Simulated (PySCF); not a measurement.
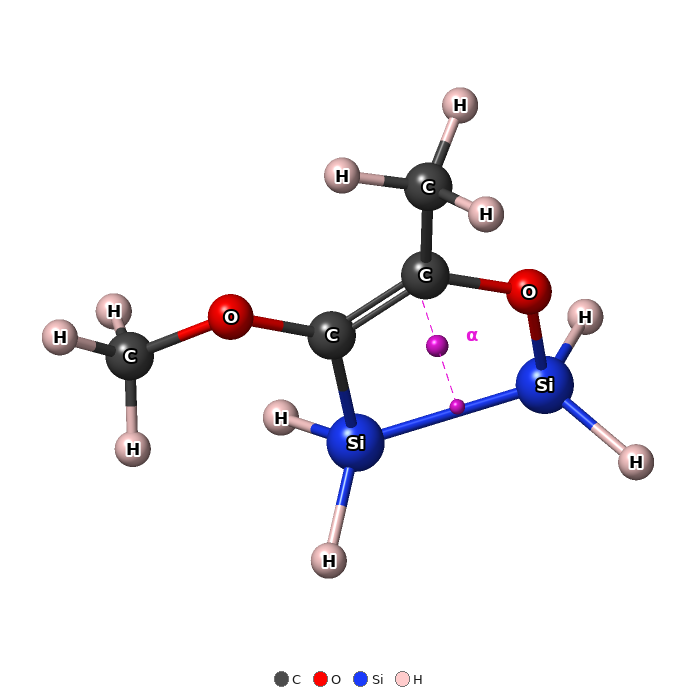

The small points mark where nucleus-independent chemical shifts (NICS) were computed: at the centre of each lettered ring and 1 Å above and below it. Computed geometry: GFN2-xTB optimisation. No frequency run is at hand to confirm it as a minimum. Properties computed with GIAO PBE0/pcSseg-1 NMR shielding, non-relativistic, gas phase (PySCF 2.14.0).

Give NICS(0), NICS(1) and the out-of-plane component NICS(1)zz for each ring (means of the two sides).

| ring | members | NICS(0) | NICS(1) | NICS(1)zz |
| --- | --- | --- | --- | --- |
| α | C2OSi2 | −4.5 | −2.7 | 0.1 |

Values in ppm.

> What do the values say about the ring currents?

Ring α: weak, as in a non-aromatic ring. NICS is one index among several.

The geometry is semi-empirical. Around Si such bond lengths and angles can be off by a tenth of an ångström or more and by several degrees, and values that hang on the shape move with them.

The PBE0/pcSseg-1 NMR shielding run behind this (18 atoms in its input) took 81 s of wall time on one thread of Arm Neoverse N1, with a peak memory of 0.9 GiB. The host was shared with other jobs.
